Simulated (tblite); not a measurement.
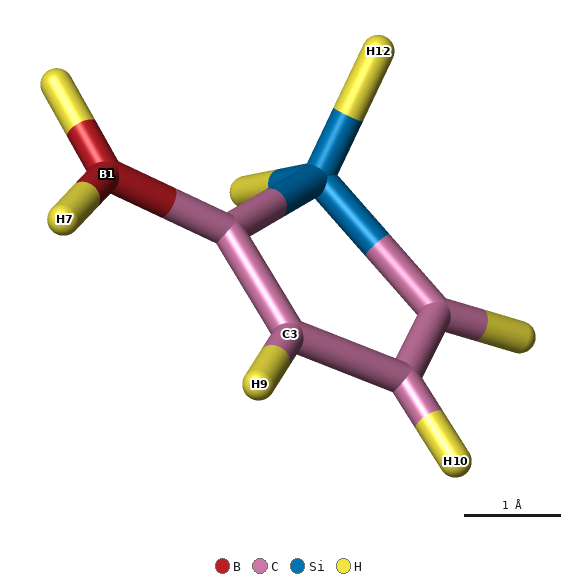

*The starting structure (stick view, seen at a tilt; atoms are numbered from 1 in the order of the input).*

Bond lengths as drawn: B–C 1.53 Å, B–H 1.17 Å, C–C 1.34 to 1.45 Å, C–H 1.08 Å, C–Si 1.89 to 1.90 Å and H–Si 1.46 Å.

**Run report: C$_{4}$H$_{7}$BSi, molecular dynamics**

The run: molecular dynamics of C$_{4}$H$_{7}$BSi, SMILES BC1=CC=C[SiH2]1. Method and program: GFN2-xTB Langevin dynamics, gas phase (tblite 0.8.0).

It belongs to a series of runs on one base structure; here: H on C replaced by BH2.

Output:
```
t/fs     T/K      E/eV
    0.0   250.0   -408.60838
   25.0   175.8   -408.33378
   50.0   229.4   -408.20547
   75.0   266.7   -408.20500
  100.0   404.6   -408.26772
  125.0   346.6   -408.08368
  150.0   430.9   -408.23572
  175.0   318.6   -408.08380
  200.0   219.3   -407.93140
  225.0   336.9   -408.16837
  250.0   348.4   -408.06735
  275.0   444.5   -408.23471
  300.0   200.7   -407.76442
  325.0   321.9   -407.99361
  350.0   437.3   -408.09720
  375.0   428.8   -408.11821
  400.0   410.5   -407.93085
  425.0   374.0   -407.80010
  450.0   479.8   -408.08315
  475.0   421.2   -408.08922
  500.0   305.1   -407.96397
  525.0   282.9   -408.22381
  550.0   184.5   -408.02006
  575.0   436.4   -408.21095
  600.0   280.4   -407.91734
  625.0   214.1   -408.03654
  650.0   381.0   -408.15201
  675.0   340.7   -407.96253
  700.0   446.1   -408.02863
  725.0   526.7   -408.15219
  750.0   334.1   -407.97982
  775.0   327.2   -407.98350
  800.0   286.4   -407.94972
  825.0   409.1   -408.19965
  850.0   295.2   -408.03215
  875.0   286.7   -408.01920
  900.0   300.5   -407.95177
  925.0   502.1   -408.10052
  950.0   435.0   -408.04454
  975.0   399.2   -408.03298
 1000.0   393.7   -407.89768
```

Trajectory as extended XYZ (Å, eV, eV/Å), 8 of the 41 frames kept, from step=0 to step=40:
```
13
Properties=species:S:1:pos:R:3:forces:R:3 step=0 time_fs=0.0 energy=-408.60838 temperature=250.0
B     2.2447   -0.1209   -0.5519    0.0043  -0.0011  -0.0017
C     0.7566   -0.0690   -0.1993   -0.0019  -0.0022  -0.0020
C    -0.1070   -1.0889   -0.4481    0.0008  -0.0017   0.0011
C    -1.4922   -0.9171   -0.0664   -0.0030   0.0041   0.0014
C    -1.7995    0.2554    0.5079    0.0036   0.0057   0.0018
Si   -0.2414    1.3198    0.6222   -0.0028   0.0029   0.0049
H     2.6956   -1.0726   -1.0678    0.0014   0.0036   0.0015
H     2.9413    0.7895   -0.3087   -0.0006  -0.0040  -0.0015
H     0.2010   -2.0152   -0.9159    0.0033  -0.0026  -0.0024
H    -2.2034   -1.7113   -0.2516   -0.0021  -0.0006   0.0003
H    -2.7989    0.4938    0.8322   -0.0004  -0.0037  -0.0014
H    -0.3433    2.5413   -0.1787   -0.0011   0.0004  -0.0009
H     0.1422    1.5955    2.0083   -0.0016  -0.0008  -0.0012
13
Properties=species:S:1:pos:R:3:forces:R:3 step=6 time_fs=150.0 energy=-408.23572 temperature=430.9
B     2.2078   -0.2178   -0.2527    0.9280   0.2206   0.4990
C     0.7068   -0.2921   -0.1377    0.4318   0.0685  -0.0172
C    -0.2418   -1.2423   -0.2415    0.4645   1.8567   0.3259
C    -1.5917   -0.7746   -0.0297   -0.4685  -0.9311  -0.3339
C    -1.7689    0.4659    0.4022   -0.1539   0.8812   0.3753
Si   -0.1355    1.3365    0.4108    1.1118   1.0794   0.3957
H     2.8939   -0.1782   -1.2397   -0.6617  -0.0757   0.4229
H     2.7935   -0.0521    0.7977   -0.2861  -0.1747  -0.6537
H     0.0946   -2.2127   -0.3962   -0.2522  -1.6378  -0.4048
H    -2.4289   -1.3936   -0.2804   -0.2557  -0.5156   0.0723
H    -2.7153    0.9405    0.5758   -0.2196  -0.1494  -0.0830
H     0.0542    2.3195   -0.6506   -0.2041   0.1034  -0.3661
H     0.4819    2.1265    1.5444   -0.4343  -0.7256  -0.2324
13
Properties=species:S:1:pos:R:3:forces:R:3 step=11 time_fs=275.0 energy=-408.23471 temperature=444.5
B     2.1883   -0.6695   -0.4886    0.1767   0.6278  -0.6090
C     0.7482   -0.2760   -0.1994   -1.1815   0.6985   0.8038
C    -0.3224   -1.1138   -0.1744    1.2242  -1.5590   0.2459
C    -1.6069   -0.7209    0.2882   -1.2041  -0.1911   0.0141
C    -1.7887    0.5628    0.6093    1.1728   1.3070  -0.3531
Si   -0.0850    1.4395    0.2935    0.5097  -0.7644  -0.1143
H     2.9026    0.1333   -1.0490   -0.3427  -0.6409   0.4647
H     2.5368   -1.7583   -0.2251    0.1607   0.1388  -0.0010
H    -0.1889   -2.1914   -0.3817   -0.1142   0.5406  -0.2171
H    -2.3951   -1.4842    0.3491    0.2667   0.3522  -0.0669
H    -2.7055    1.0875    0.8476    0.1075  -0.4954   0.2044
H    -0.0101    2.0514   -1.0345   -0.2422   0.3757   0.0448
H     0.6444    2.2254    1.3509   -0.5336  -0.3898  -0.4163
13
Properties=species:S:1:pos:R:3:forces:R:3 step=17 time_fs=425.0 energy=-407.80010 temperature=374.0
B     1.9390   -0.4163   -0.8941    2.1745  -1.5474   0.2298
C     0.6875   -0.4479   -0.1301   -2.7466  -0.5499   0.6851
C    -0.3332   -1.2674    0.2988   -0.1357   0.3985  -0.8479
C    -1.6318   -0.6466    0.6193    1.5606   1.2757   0.4008
C    -1.7192    0.7096    0.5312    0.1987  -0.3023   1.0816
Si    0.0269    1.3598    0.0838   -1.3938  -1.3233  -0.4950
H     2.8151    0.1370   -0.2617   -0.2357  -0.1669  -0.9216
H     2.2034   -1.2428   -1.7809   -0.3320   1.2456   0.5908
H    -0.3595   -2.3776    0.3842    0.6494   0.9542  -0.1032
H    -2.3166   -1.2747    1.1149   -1.0482  -0.4759   0.0731
H    -2.5451    1.2820    1.0279    0.7218  -0.6544  -0.9987
H     0.1090    2.1121   -1.1187   -0.0605   0.5065  -0.9604
H     0.6842    2.1305    1.0491    0.6476   0.6397   1.2654
13
Properties=species:S:1:pos:R:3:forces:R:3 step=23 time_fs=575.0 energy=-408.21095 temperature=436.4
B     2.1793   -0.5702   -0.4285    0.8183   0.0880  -0.4727
C     0.7117   -0.3195   -0.0705    0.4159   0.4216  -0.1473
C    -0.1457   -1.1458    0.5585   -1.7368   0.1191   0.0883
C    -1.5209   -0.6194    0.9025    1.3896  -0.4004   0.0336
C    -1.7150    0.6551    0.5259   -0.2742  -0.2341   0.4901
Si   -0.2092    1.3245   -0.3570    0.2403  -0.4701   0.9401
H     2.7752   -1.3352    0.2602   -0.0572   0.2332  -0.2584
H     2.8292    0.0006   -1.3398   -1.0430  -0.6072   1.0605
H     0.0050   -2.1982    0.7688    0.2935   0.0968  -0.0380
H    -2.1473   -1.3138    1.4869    0.0917   0.7374  -0.4234
H    -2.5310    1.3059    0.8099   -0.2161  -0.4862  -0.0580
H    -0.3561    1.6254   -1.7111   -0.3019   0.0994  -1.7682
H     0.1734    2.6021    0.1802    0.3799   0.4026   0.5534
13
Properties=species:S:1:pos:R:3:forces:R:3 step=29 time_fs=725.0 energy=-408.15219 temperature=526.7
B     2.0509   -0.7761   -0.3352    0.3569  -0.6286  -0.6680
C     0.6287   -0.5022    0.0531    0.4795   0.8416  -0.8578
C    -0.1757   -0.9320    1.0109   -1.8149   1.4024  -0.7777
C    -1.4821   -0.2798    1.1059    0.0630   1.3625  -0.3341
C    -1.6621    0.8889    0.4319    0.8661  -1.0014  -0.1911
Si   -0.1405    1.1337   -0.6886    0.7207   0.1422   2.6206
H     2.3681   -1.7958   -0.9409   -0.1082   0.9964   0.5820
H     2.7485    0.1500   -0.1256    0.3488  -0.4243  -0.1477
H     0.0745   -1.6721    1.6779    0.4266  -1.5452   1.3188
H    -2.2293   -0.6513    1.7618   -0.4501  -0.4543   0.4551
H    -2.5860    1.4427    0.3410    0.0795  -0.2504   0.3125
H    -0.6387    1.2259   -1.9756   -0.3761   0.0672  -1.9933
H     0.8180    2.2373   -0.2733   -0.5919  -0.5080  -0.3192
13
Properties=species:S:1:pos:R:3:forces:R:3 step=34 time_fs=850.0 energy=-408.03215 temperature=295.2
B     2.2007   -0.7425    0.0226    1.3471  -0.4227  -0.6388
C     0.8135   -0.1822    0.2826    1.2127   2.2050  -3.1298
C    -0.0492   -0.7308    1.0799   -2.7786   0.4385   0.7076
C    -1.4332   -0.2745    1.0817   -0.4816  -1.1645   1.4290
C    -1.8520    0.5537    0.1276    1.0501   0.4551   0.2253
Si   -0.2744    1.0774   -0.8163    0.5201  -0.0583  -0.3035
H     2.8288   -0.6860   -1.0238   -0.8493   0.2711   0.5953
H     2.8041   -1.3955    0.8074   -0.3738   0.2311   0.1712
H     0.1430   -1.4816    1.7426    0.7603  -1.9673   1.6167
H    -2.0341   -0.7357    1.9161    0.1763   0.6413  -1.0378
H    -2.8343    0.9630    0.1570   -0.3693   0.1743  -0.2746
H    -0.3792    0.6501   -2.2360    0.0568  -0.0392   0.3009
H     0.1408    2.5364   -0.8964   -0.2707  -0.7645   0.3383
13
Properties=species:S:1:pos:R:3:forces:R:3 step=40 time_fs=1000.0 energy=-407.89768 temperature=393.7
B     2.3692    0.0253    0.1136   -0.5182  -0.3542  -1.0546
C     0.8219    0.1494    0.2652    0.5288  -1.6376   0.7414
C     0.1436   -0.6741    1.1312    0.3303  -0.3042  -0.4075
C    -1.3288   -0.7878    0.9857    1.2921   4.1360  -1.9473
C    -1.8891    0.2159    0.1632    1.3352  -2.5764   1.5237
Si   -0.4724    0.9625   -0.8380   -0.0780   1.1866  -0.0359
H     3.0850    0.7147    0.6793    0.4154   0.4061   0.4917
H     2.8993   -0.7435   -0.6899   -0.7473   0.5999   0.6963
H     0.6971   -1.3337    1.8786   -0.9156   0.8675  -1.0061
H    -1.7387   -1.4358    1.6691   -1.4660  -1.1876   0.8954
H    -2.9402    0.2635   -0.0606   -0.0267  -0.0201   0.1742
H    -0.5802    0.3281   -2.1486    0.1324   0.0390  -0.1936
H    -0.2334    2.4933   -0.9473   -0.2823  -1.1550   0.1223
```

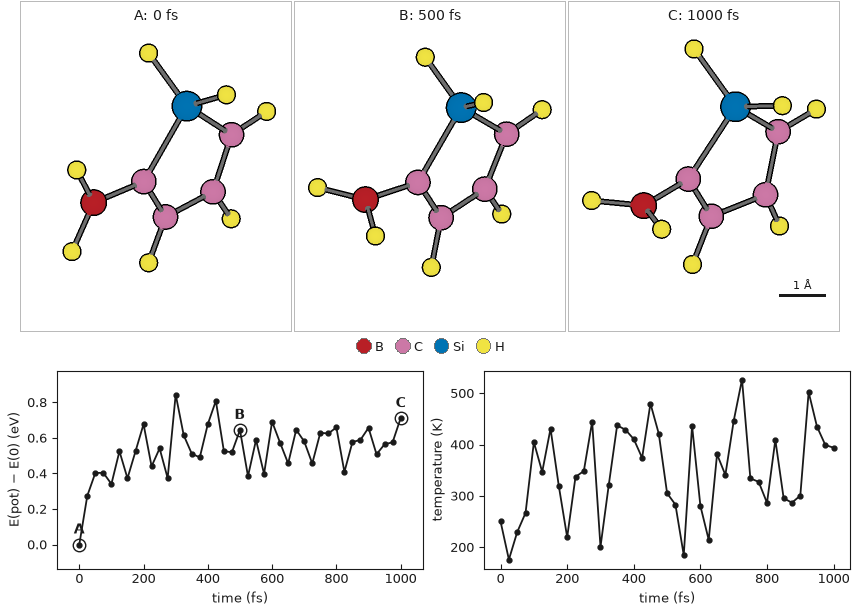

*Frames of the molecular dynamics (ball-and-stick, seen at a tilt) above the curves, on which the letters mark them.*

The trajectory kept here has 41 frames over 1000 fs. The temperature starts at 250 K, ranges from 176 to 527 K and averages 351 K over the second half. The potential energy ends 0.711 eV above its first value. After an unweighted best fit of the last frame on the first, the root-mean-square displacement is 0.55 Å, and H8 has moved furthest (1.36 Å).

This output came from the following input.

The input:
```
{"job": {"kind": "md", "xc": "GFN2-xTB", "basis": "xTB", "temperature": 300, "steps": 2000, "every": 50}, "charge": 0, "multiplicity": 1}
B      2.244668    -0.120894    -0.551883
C      0.756584    -0.069020    -0.199252
C     -0.106957    -1.088855    -0.448085
C     -1.492237    -0.917093    -0.066405
C     -1.799464     0.255436     0.507941
Si    -0.241425     1.319847     0.622194
H      2.695550    -1.072598    -1.067841
H      2.941263     0.789512    -0.308690
H      0.201014    -2.015221    -0.915868
H     -2.203431    -1.711279    -0.251621
H     -2.798881     0.493818     0.832243
H     -0.343291     2.541348    -0.178737
H      0.142220     1.595485     2.008277
```

The first line tells a small driver script what to run in tblite; the rest is the geometry in Å.

Run as:
```bash
OMP_NUM_THREADS=1 python <driver script> task.json out
```

Results in brief:

```json
{"quantity": "outcome", "value": "finished"}
{"quantity": "mean temperature over the second half", "value": "351 K"}
{"quantity": "trajectory", "value": "41 frames kept, 1000 fs"}
{"quantity": "hardware", "value": "1 CPU thread, shared host"}
{"quantity": "wall time", "value": "32 s"}
{"quantity": "peak memory", "value": "0.19 GiB"}
```
